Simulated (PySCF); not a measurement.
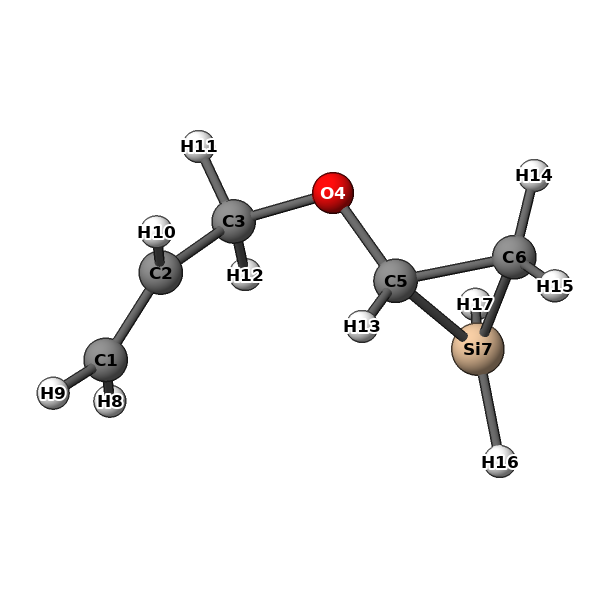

The questions are on Hirshfeld charges. The geometry was computed by an optimisation with GFN2-xTB. No frequency run is at hand to confirm it as a minimum. Properties computed with PBE0/pcSseg-1, gas phase (PySCF 2.14.0).

Give the Hirshfeld charges atom by atom.

```json
{"atom": "C1", "value (e)": "−0.10"}
{"atom": "C2", "value (e)": "−0.04"}
{"atom": "C3", "value (e)": "0.00"}
{"atom": "O4", "value (e)": "−0.13"}
{"atom": "C5", "value (e)": "−0.05"}
{"atom": "C6", "value (e)": "−0.17"}
{"atom": "Si7", "value (e)": "0.28"}
{"atom": "H8", "value (e)": "0.04"}
{"atom": "H9", "value (e)": "0.05"}
{"atom": "H10", "value (e)": "0.05"}
{"atom": "H11", "value (e)": "0.05"}
{"atom": "H12", "value (e)": "0.03"}
{"atom": "H13", "value (e)": "0.03"}
{"atom": "H14", "value (e)": "0.05"}
{"atom": "H15", "value (e)": "0.05"}
{"atom": "H16", "value (e)": "−0.07"}
{"atom": "H17", "value (e)": "−0.06"}
```

The geometry is semi-empirical. Around Si such bond lengths and angles can be off by a tenth of an ångström or more and by several degrees, and values that hang on the shape move with them.

Run time: the PBE0/pcSseg-1 NMR shielding run behind this (17 atoms in its input) took 54 s of wall time on one thread of Arm Neoverse N1, with a peak memory of 0.87 GiB. The host was shared with other jobs, which can slow a run.
